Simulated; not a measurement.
**Geometry relaxation of Si$_{2}$F$_{6}$**

The run: geometry relaxation of Si$_{2}$F$_{6}$. Method and program: RKS r2SCAN-D4/def2-SVP.

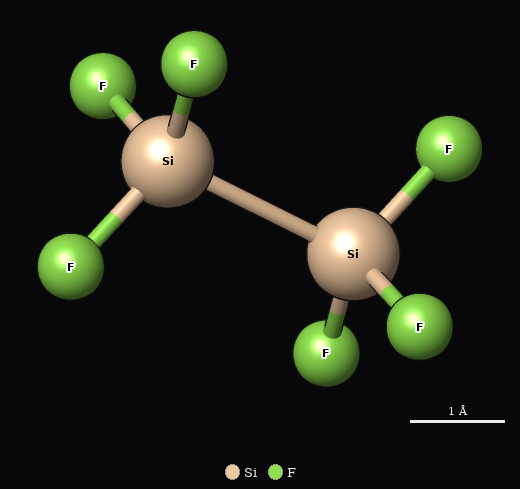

**Figure 1.** The structure as given in the input (ball-and-stick view, seen at a tilt).

Key numbers:

```json
{"quantity": "outcome", "value": "converged"}
{"quantity": "total energy", "value": "−32040.4598 eV"}
{"quantity": "mean-field energy", "value": "−32040.4050 eV"}
{"quantity": "largest force (length of the vector) at the end", "value": "0.001 eV/Å"}
{"quantity": "hardware", "value": "1 thread of Arm Neoverse V2, 24 GiB of memory available, shared host"}
{"quantity": "wall time", "value": "50 s"}
{"quantity": "peak memory", "value": "0.18 GiB"}
```

The input:
```yaml
crystal:
  periodic: [false, false, false]
  atoms:
    - { symbol: Si, position_ang: [-0.688084, 0.200643, 0.915136] }
    - { symbol: F, position_ang: [-1.901287, -0.867654, 0.953204] }
    - { symbol: F, position_ang: [-1.316468, 1.6882, 0.831976] }
    - { symbol: F, position_ang: [0.150781, 0.073992, 2.291704] }
    - { symbol: Si, position_ang: [0.688059, -0.200675, -0.915146] }
    - { symbol: F, position_ang: [-0.15766, -0.105581, -2.290054] }
    - { symbol: F, position_ang: [1.882923, 0.88734, -0.971228] }
    - { symbol: F, position_ang: [1.341736, -1.676266, -0.815601] }
basis:
  gaussian: { orbitals: def2-SVP }
hamiltonian:
  xc: r2scan
  dispersion: d4
output:
  forces: true
relax:
  f_tol: 0.003
  max_steps: 120
```

Launched with:
```bash
dft run input.yaml --threads 1 --pin off --max-ram 2560MiB --backend cpu --events-out ev --progress --plain --runs-dir out
```

Output:
```
The last accepted step is kept in [file] (removed where the run ends without a failure and the disk answers)
Engine: dft, aarch64-unknown-linux-gnu
Functional definition: r2SCAN
  parameter k0 = 0.174
  parameter k1 = 0.065
  parameter a1 = 4.9479
  exchange = r2scan_x(k0 = k0, k1 = k1, a1 = a1)
  correlation = r2scan_c
1280 factors; their error is unknown
mean field evaluation 1: about -32033.5699 eV, gradient 6.8e1 eV
mean field evaluation 2: about -32015.8284 eV, gradient 1.3e2 eV
mean field evaluation 4: about -32040.4788 eV, gradient 1.0e0 eV
mean field evaluation 8: about -32040.3799 eV, gradient 1.9e-2 eV
mean field -32040.37991777 eV, -1177.4622442287 hartree, gradient 2.8e-6 eV, S^2 0.000000; 0 other end points of the search recorded, 0 dependent functions left out
the calculation of the forces begins
reference -32040.37992622 eV, -1177.4622445391 hartree; 41, 41 occupied and 79, 79 virtual orbitals, 1280 factors
relax step   1: F+E_penalty+E_count = -32040.43457622 eV  Δ(F+E_penalty+E_count) = +0.000e0 eV  max|allowed force component| = 5.105e-1 eV/Å  Δτ_max = 0.0000 Å  (25 SCF iters, accepted)
these checks for a lower state are left out or cut short: starts, cluster_reference, orbital_swaps, neighbouring_geometries, increment
1280 factors; their error is unknown
mean field evaluation 16: about -32040.4967 eV, gradient 1.2e0 eV
mean field -32040.39802014 eV, -1177.4629094783 hartree, gradient 1.2e-5 eV, S^2 0.000000; 0 other end points of the search recorded, 0 dependent functions left out
the calculation of the forces begins
reference -32040.39802860 eV, -1177.4629097891 hartree; 41, 41 occupied and 79, 79 virtual orbitals, 1280 factors
relax step   2: F+E_penalty+E_count = -32040.45276625 eV  Δ(F+E_penalty+E_count) = -1.819e-2 eV  max|allowed force component| = 2.791e-1 eV/Å  Δτ_max = 0.0107 Å  (27 SCF iters, accepted)
these checks for a lower state are left out or cut short: starts, cluster_reference, orbital_swaps, neighbouring_geometries, increment
1280 factors; their error is unknown
mean field -32040.40496805 eV, -1177.4631648095 hartree, gradient 1.2e-5 eV, S^2 0.000000; 0 other end points of the search recorded, 0 dependent functions left out
the calculation of the forces begins
reference -32040.40497655 eV, -1177.4631651215 hartree; 41, 41 occupied and 79, 79 virtual orbitals, 1280 factors
relax step   3: F+E_penalty+E_count = -32040.45977956 eV  Δ(F+E_penalty+E_count) = -7.013e-3 eV  max|allowed force component| = 1.324e-2 eV/Å  Δτ_max = 0.0093 Å  (27 SCF iters, accepted)
these checks for a lower state are left out or cut short: starts, cluster_reference, orbital_swaps, neighbouring_geometries, increment
1280 factors; their error is unknown
mean field evaluation 32: about -32040.4050 eV, gradient 9.1e-2 eV
mean field -32040.40498312 eV, -1177.4631653630 hartree, gradient 1.2e-5 eV, S^2 0.000000; 0 other end points of the search recorded, 0 dependent functions left out
the calculation of the forces begins
reference -32040.40499161 eV, -1177.4631656750 hartree; 41, 41 occupied and 79, 79 virtual orbitals, 1280 factors
relax step   4: F+E_penalty+E_count = -32040.45979393 eV  Δ(F+E_penalty+E_count) = -1.437e-5 eV  max|allowed force component| = 9.728e-3 eV/Å  Δτ_max = 0.0048 Å  (28 SCF iters, accepted)
these checks for a lower state are left out or cut short: starts, cluster_reference, orbital_swaps, neighbouring_geometries, increment
1280 factors; their error is unknown
mean field -32040.40502374 eV, -1177.4631668559 hartree, gradient 1.3e-5 eV, S^2 0.000000; 0 other end points of the search recorded, 0 dependent functions left out
the calculation of the forces begins
reference -32040.40503223 eV, -1177.4631671680 hartree; 41, 41 occupied and 79, 79 virtual orbitals, 1280 factors
relax step   5: F+E_penalty+E_count = -32040.45983494 eV  Δ(F+E_penalty+E_count) = -4.101e-5 eV  max|allowed force component| = 4.550e-4 eV/Å  Δτ_max = 0.0036 Å  (28 SCF iters, accepted)
```

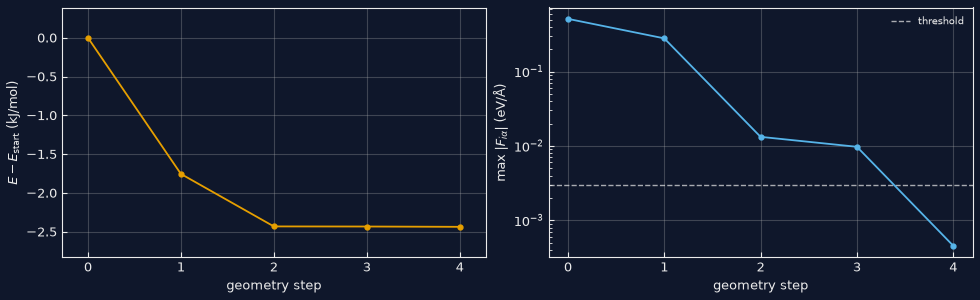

**Figure 2.** Progress of the relaxation, step by step (the first geometry is step 0 here and step 1 in the log).

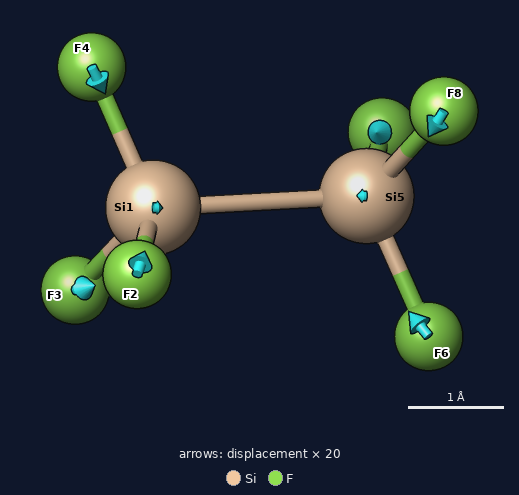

**Figure 3.** The starting structure with the displacements as teal arrows, magnified 20 times (ball-and-stick view, seen at a tilt). The two geometries are laid on each other by the best rigid fit. The largest moves after the best rigid fit, 0.018 Å, are those of F4 and F6. By element the largest moves are F 0.018 Å, Si 0.006 Å. Distances before and after: Si1–F2 1.617 → 1.603 Å, Si1–Si5 2.325 → 2.313 Å. Over 4 geometry steps the energy falls by 2.44 kJ/mol. The largest force component goes from 0.51 to 0.00046 eV/Å. (Atoms are counted from 1 in the order of the input.)

```
1280 factors; their error is unknown
mean field -32040.40502374 eV, -1177.4631668559 hartree, gradient 1.2e-5 eV, S^2 0.000000; 1 other end points of the search recorded, 0 dependent functions left out
the calculation of the forces begins
reference -32040.40503223 eV, -1177.4631671680 hartree; 41, 41 occupied and 79, 79 virtual orbitals, 1280 factors
Total energy: -32040.45984343 eV, -1177.4651814423 hartree
Atom 0 at    -0.685012     0.199805     0.910303 Å, force     0.000070     0.000084    -0.000238 eV/Å
Atom 1 at    -1.884675    -0.861851     0.954811 Å, force     0.000168    -0.000210     0.000200 eV/Å
Atom 2 at    -1.314786     1.671130     0.827688 Å, force    -0.000136    -0.000230    -0.000150 eV/Å
Atom 3 at     0.145853     0.081374     2.275548 Å, force     0.000070     0.000298     0.000425 eV/Å
Atom 4 at     0.685011    -0.199804    -0.910307 Å, force    -0.000026     0.000152     0.000229 eV/Å
Atom 5 at    -0.149790    -0.099370    -2.274595 Å, force     0.000046     0.000250    -0.000455 eV/Å
Atom 6 at     1.874244     0.873048    -0.965118 Å, force     0.000078    -0.000236     0.000153 eV/Å
Atom 7 at     1.329154    -1.664333    -0.818339 Å, force    -0.000270    -0.000108    -0.000164 eV/Å
Dipole moment:     0.000001    -0.000003     0.000001 e Å
```

Trajectory as extended XYZ (Å, eV, eV/Å), 5 frames, from step=1 to step=5:
```
8
Properties=species:S:1:pos:R:3:forces:R:3 step=1 energy=-32040.43458
Si   -0.6881    0.2006    0.9151   -0.2239   0.0661   0.2931
F    -1.9013   -0.8677    0.9532    0.4080   0.3715   0.0029
F    -1.3165    1.6882    0.8320    0.2054  -0.5105   0.0443
F     0.1508    0.0740    2.2917   -0.3009   0.0472  -0.4631
Si    0.6881   -0.2007   -0.9151    0.2242  -0.0653  -0.2931
F    -0.1577   -0.1056   -2.2901    0.3034  -0.0354   0.4624
F     1.8829    0.8873   -0.9712   -0.4014  -0.3793   0.0040
F     1.3417   -1.6763   -0.8156   -0.2147   0.5056  -0.0504
8
Properties=species:S:1:pos:R:3:forces:R:3 step=2 energy=-32040.45277
Si   -0.6851    0.1998    0.9097   -0.1772   0.0523   0.2406
F    -1.8933   -0.8640    0.9511    0.2243   0.2012  -0.0037
F    -1.3132    1.6804    0.8293    0.1149  -0.2791   0.0186
F     0.1497    0.0752    2.2811   -0.1608   0.0251  -0.2516
Si    0.6851   -0.1998   -0.9097    0.1774  -0.0518  -0.2405
F    -0.1560   -0.1039   -2.2796    0.1621  -0.0189   0.2511
F     1.8766    0.8819   -0.9676   -0.2208  -0.2054   0.0074
F     1.3363   -1.6695   -0.8143   -0.1199   0.2765  -0.0219
8
Properties=species:S:1:pos:R:3:forces:R:3 step=3 energy=-32040.45978
Si   -0.6839    0.1994    0.9112   -0.0020   0.0008  -0.0087
F    -1.8857   -0.8595    0.9525   -0.0079  -0.0093   0.0023
F    -1.3104    1.6718    0.8292   -0.0050   0.0128   0.0014
F     0.1438    0.0779    2.2780    0.0059  -0.0013  -0.0018
Si    0.6838   -0.1994   -0.9113    0.0022  -0.0006   0.0087
F    -0.1494   -0.1035   -2.2767   -0.0057   0.0020   0.0017
F     1.8709    0.8754   -0.9671    0.0081   0.0088  -0.0019
F     1.3309   -1.6622   -0.8159    0.0046  -0.0132  -0.0018
8
Properties=species:S:1:pos:R:3:forces:R:3 step=4 energy=-32040.45979
Si   -0.6861    0.2002    0.9095    0.0061  -0.0020   0.0027
F    -1.8872   -0.8598    0.9536    0.0005   0.0007  -0.0027
F    -1.3137    1.6726    0.8299    0.0006  -0.0024  -0.0036
F     0.1458    0.0784    2.2736    0.0013   0.0008   0.0097
Si    0.6861   -0.2002   -0.9095   -0.0061   0.0019  -0.0027
F    -0.1510   -0.1020   -2.2724   -0.0012  -0.0002  -0.0097
F     1.8735    0.8745   -0.9671    0.0001  -0.0011   0.0031
F     1.3326   -1.6636   -0.8176   -0.0014   0.0023   0.0032
8
Properties=species:S:1:pos:R:3:forces:R:3 step=5 energy=-32040.45984
Si   -0.6850    0.1998    0.9103    0.0001   0.0001  -0.0002
F    -1.8847   -0.8619    0.9548    0.0002  -0.0002   0.0002
F    -1.3148    1.6711    0.8277   -0.0001  -0.0002  -0.0001
F     0.1459    0.0814    2.2755    0.0001   0.0003   0.0004
Si    0.6850   -0.1998   -0.9103    0.0000   0.0002   0.0002
F    -0.1498   -0.0994   -2.2746    0.0000   0.0003  -0.0005
F     1.8742    0.8730   -0.9651    0.0001  -0.0002   0.0002
F     1.3292   -1.6643   -0.8183   -0.0003  -0.0001  -0.0002
```
